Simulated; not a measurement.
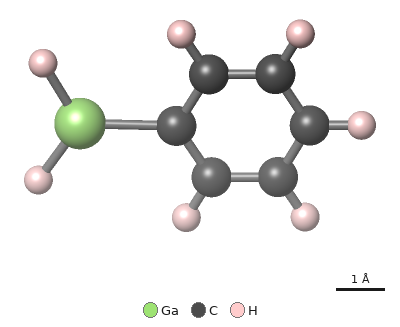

Starting structure of C₆H₇Ga. The picture is a ball-and-stick view, seen at a tilt.

The start comes from GFN2-xTB.

Level of theory: RKS PBE0-D4/def2-TZVP.

Input
```yaml
crystal:
  periodic: [false, false, false]
  atoms:
    - {symbol: Ga, position_ang: [-0.240490, -1.756190, 2.080540]}
    - {symbol: C, position_ang: [-0.051390, -0.489430, 0.534930]}
    - {symbol: C, position_ang: [0.544090, -0.866010, -0.667360]}
    - {symbol: C, position_ang: [0.657110, 0.038850, -1.708800]}
    - {symbol: C, position_ang: [0.176670, 1.330130, -1.557640]}
    - {symbol: C, position_ang: [-0.417530, 1.719700, -0.367620]}
    - {symbol: C, position_ang: [-0.529850, 0.812360, 0.671290]}
    - {symbol: H, position_ang: [0.286420, -3.250920, 2.033650]}
    - {symbol: H, position_ang: [-0.943700, -1.267830, 3.413950]}
    - {symbol: H, position_ang: [0.919690, -1.880310, -0.778630]}
    - {symbol: H, position_ang: [1.119740, -0.258380, -2.639900]}
    - {symbol: H, position_ang: [0.265620, 2.035800, -2.370910]}
    - {symbol: H, position_ang: [-0.790690, 2.727890, -0.254920]}
    - {symbol: H, position_ang: [-0.995700, 1.104350, 1.611440]}
basis:
  gaussian: {orbitals: def2-TZVP}
hamiltonian: {xc: pbe0, dispersion: d4}
relax: {f_tol: 0.005, max_steps: 150}
```

Run as
```bash
dft run in.yaml --threads 4 --pin off --events-out ev --progress --plain --max-ram 11315MiB
```

Question: Predict the outcome.

Answer: Over 4 geometry steps the energy falls by 4.08 kJ/mol. The largest force component goes from 0.83 to 0.0047 eV/Å. H8 moves most after the best rigid fit: 0.15 Å. Largest moves by element: H 0.15 Å, C 0.04 Å, Ga 0.02 Å. Among the contacts that change: Ga1–C2 2.007 → 1.951 Å, Ga1–H8 1.586 → 1.570 Å, Ga1–H9 1.585 → 1.571 Å, C2–C3 1.394 → 1.398 Å. Bond angles that change, for instance: H8–Ga1–H9 117.6° → 121.6°, C2–Ga1–H8 122.7° → 119.3°, Ga1–C2–C7 118.8° → 120.9°.

The structure at the end:

```xyz
14

Ga   -0.2370   -1.7464    2.0597
C    -0.0656   -0.4909    0.5766
C     0.5337   -0.8722   -0.6278
C     0.6558    0.0193   -1.6830
C     0.1780    1.3154   -1.5508
C    -0.4204    1.7170   -0.3649
C    -0.5393    0.8202    0.6861
H     0.3105   -3.2092    1.8956
H    -0.9203   -1.2677    3.3904
H     0.9125   -1.8832   -0.7454
H     1.1234   -0.2949   -2.6096
H     0.2725    2.0147   -2.3742
H    -0.7938    2.7297   -0.2610
H    -1.0099    1.1482    1.6084
```

The end point in the same view:

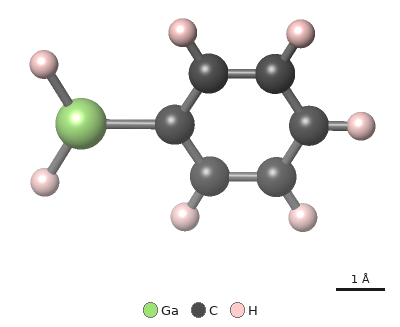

Run time: the PBE0-D4/def2-TZVP relaxation behind this (14 atoms in its input) took 47 s on 4 threads of Arm Neoverse V1. The host was shared, so the time is rough. The program was a development build.
